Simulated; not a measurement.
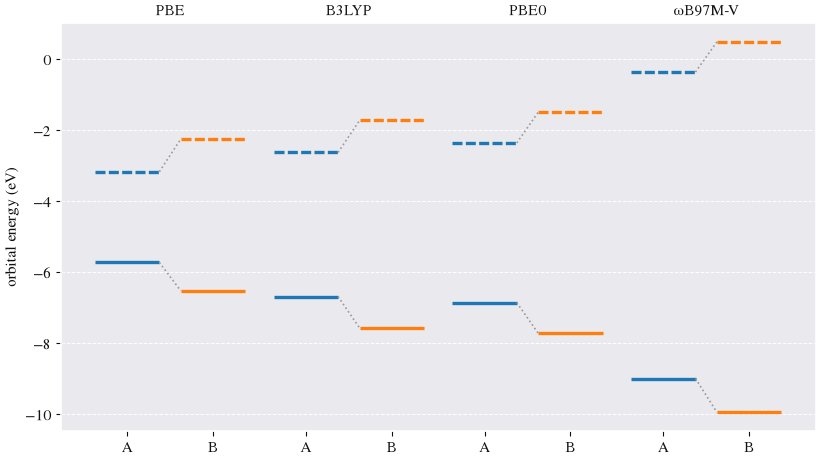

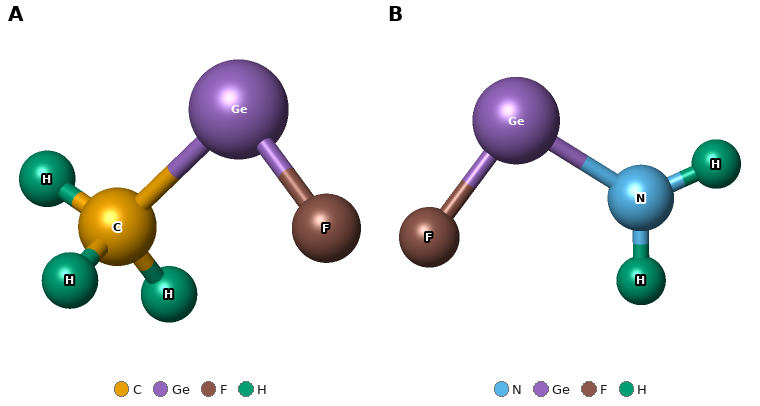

One change: A, CH₃FGe (SMILES [CH3][Ge][F]), becomes B, GeNH₂F (SMILES [NH2][Ge][F]). CH₃ on Ge is replaced by NH₂. HOMO (solid) and LUMO (dashed) computed in def2-TZVPP at PBE0-D4/def2-TZVP geometries, both minima by their frequencies, gas phase. Empty levels above zero depend strongly on the basis.

What does the change do to HOMO and LUMO?

PBE: the HOMO falls by 0.80 eV, the LUMO rises by 0.92 eV, and the separation goes from 2.56 to 4.28 eV. B3LYP: the HOMO falls by 0.88 eV, the LUMO rises by 0.90 eV, and the separation goes from 4.06 to 5.84 eV. PBE0: the HOMO falls by 0.87 eV, the LUMO rises by 0.87 eV, and the separation goes from 4.50 to 6.23 eV. ωB97M-V: the HOMO falls by 0.95 eV, the LUMO rises by 0.85 eV, and the separation goes from 8.63 to 10.43 eV.

Do the functionals agree on the effect?

They agree on the direction for both levels; the HOMO shift lies between −0.95 and −0.80 eV and the LUMO shift between 0.85 and 0.92 eV, while the separations themselves differ by up to 6.2 eV between functionals.
